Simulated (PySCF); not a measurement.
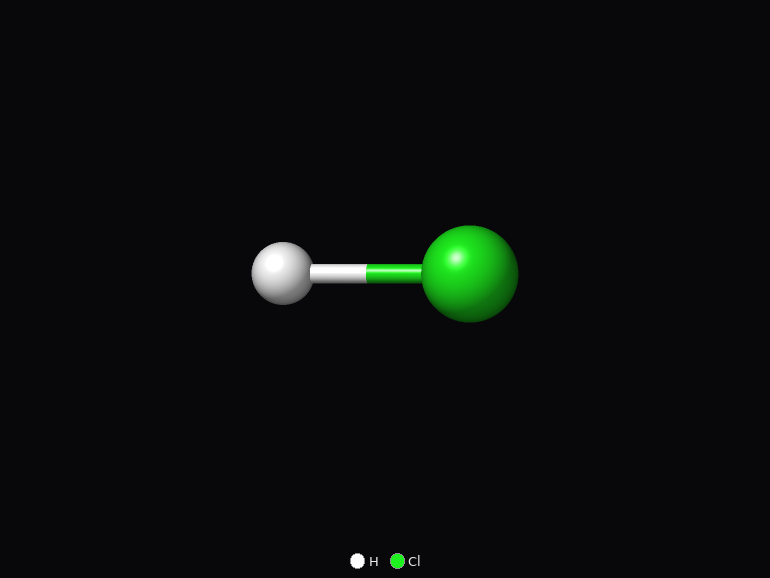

The geometry was computed by an optimisation with PBE0-D4/def2-TZVP. No frequency run is at hand to confirm it as a minimum. Properties computed with CCSD(T)/CBS estimate, frozen core: MP2 correlation extrapolated from def2-TZVPP and def2-QZVPP, CCSD(T) minus MP2 from the smaller set (PySCF 2.14.0).

What does the calculation give?

The species is HCl.
- T1 diagnostic: 0.006
